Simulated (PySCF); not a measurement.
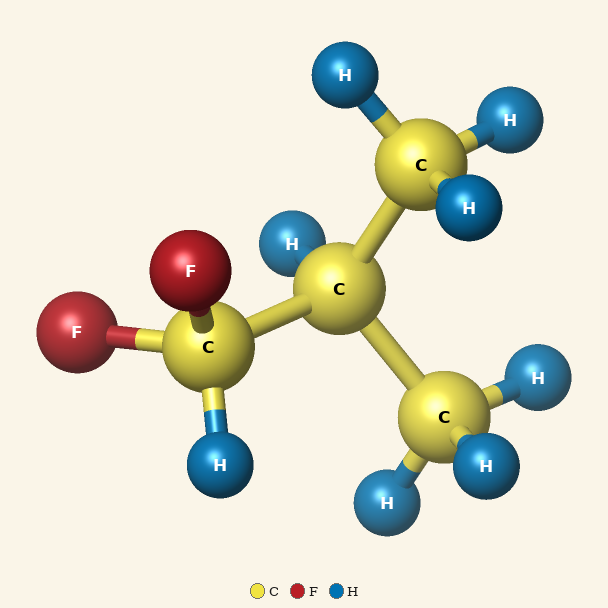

Geometry: an image of a reaction path computed with GFN2-xTB, not a minimum.

Q: Count the atoms of each element.

A: C4H8F2, 14 atoms: 4 carbon, 8 hydrogen and 2 fluorine.

Q: Count the bonded pairs by element.

A: 8 C–H, 3 C–C, 2 C–F.

Q: What is its SMILES?

A: CC(C)C(F)F

Q: Does it have rings?

A: It has no ring.

The PBE0/pcSseg-1 NMR shielding run behind this (14 atoms in its input) needed 10 s on one thread of Arm Neoverse V2, with a peak memory of 0.76 GiB. The host was shared, so the time is rough.
